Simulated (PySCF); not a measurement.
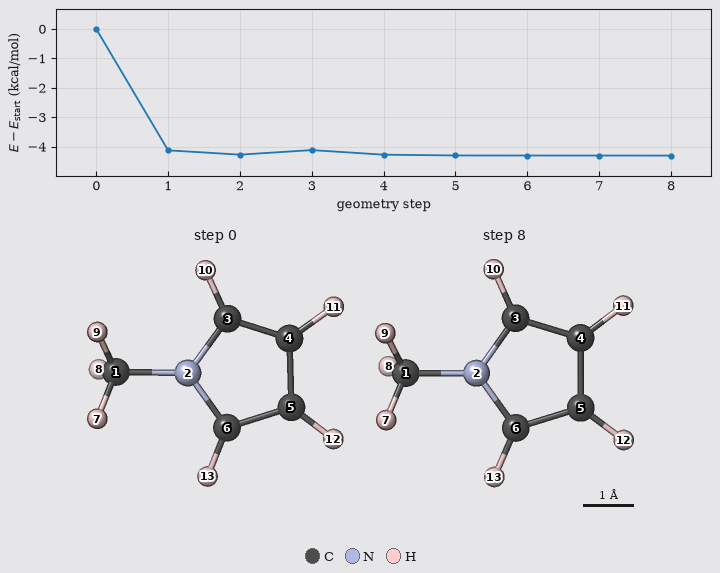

First and last geometry of a relaxation of C$_{5}$H$_{7}$N, with the history of the run. Style: ball-and-stick. Shown face on.

The start comes from GFN2-xTB. Its atoms were then displaced at random by about 0.01 Å.

All numbers below come from PBE0-D3(BJ)/def2-SVP geometry optimisation, gas phase in PySCF. 

### What do the curves and the structures tell?

It converged. Over 8 geometry steps the energy falls by 4.30 kcal/mol. The atom that moves furthest after the best rigid fit is H8 (0.064 Å). Largest moves by element: H 0.064 Å, C 0.045 Å, N 0.024 Å. Near-neighbour distances that change, for instance: C3–C4 1.318 → 1.379 Å, C1–H9 1.069 → 1.099 Å, C1–N2 1.461 → 1.439 Å, C4–C5 1.399 → 1.421 Å. Among the angles between lasting bonds that change: H8–C1–H9 112.0° → 108.6°, C5–C4–H11 124.1° → 127.0°, C3–C4–C5 109.4° → 107.1°. The run took 35 s on 1 thread of Arm Neoverse V2, on a shared host.

```csv
step,"E − E(0), kcal/mol"
0,0.00
1,-4.12
2,-4.27
3,-4.11
4,-4.27
5,-4.30
6,-4.30
7,-4.30
8,-4.30
```
